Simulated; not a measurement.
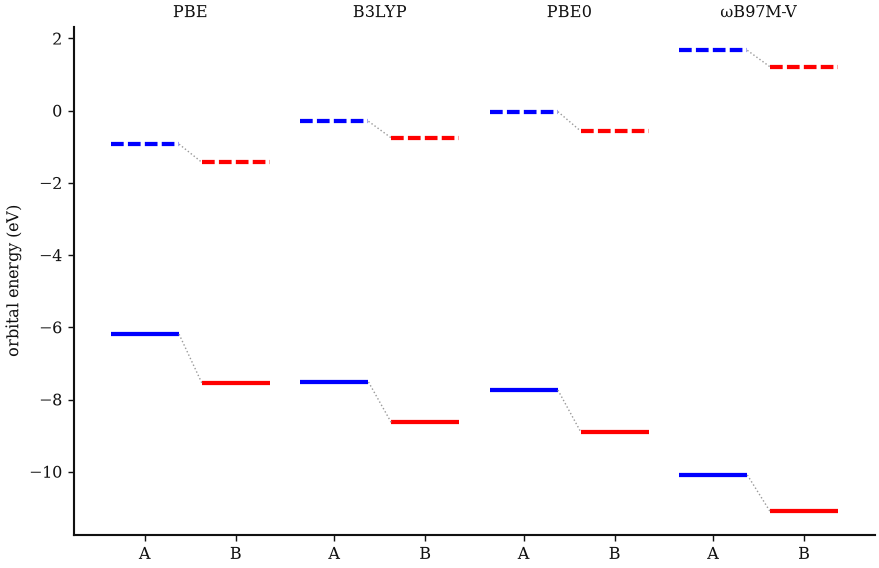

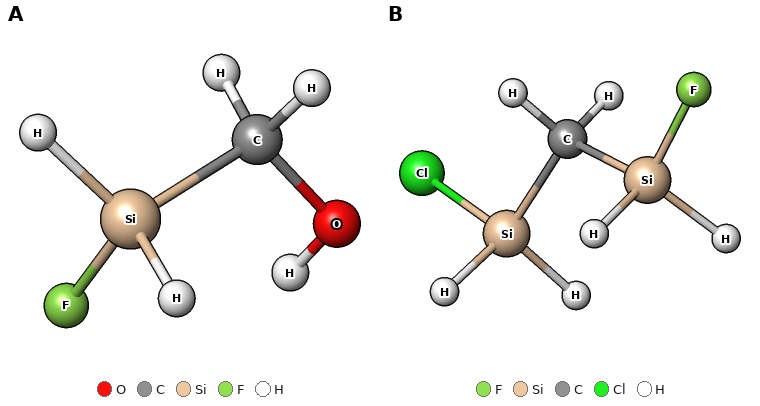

One change: A, CH₅FOSi (SMILES OC[SiH2]F), becomes B, CH₆ClFSi₂ (SMILES F[SiH2]C[SiH2]Cl). OH on C is replaced by SiH₂Cl (bound through Si). HOMO (solid) and LUMO (dashed) computed in def2-TZVPP at PBE0-D4/def2-TZVP geometries, both minima by their frequencies, gas phase. Empty levels above zero depend strongly on the basis.

Question: What does the change do to HOMO and LUMO?

Answer: PBE: the HOMO falls by 1.35 eV, the LUMO falls by 0.50 eV, and the separation goes from 5.26 to 6.11 eV. B3LYP: the HOMO falls by 1.12 eV, the LUMO falls by 0.46 eV, and the separation goes from 7.22 to 7.88 eV. PBE0: the HOMO falls by 1.15 eV, the LUMO falls by 0.54 eV, and the separation goes from 7.71 to 8.33 eV. ωB97M-V: the HOMO falls by 1.01 eV, the LUMO falls by 0.46 eV, and the separation goes from 11.76 to 12.32 eV.

Question: Do the functionals agree on the effect?

Answer: They agree on the direction for both levels; the HOMO shift lies between −1.35 and −1.01 eV and the LUMO shift between −0.54 and −0.46 eV, while the separations themselves differ by up to 6.5 eV between functionals.

Known limits of this run: one conformer of each flexible molecule.
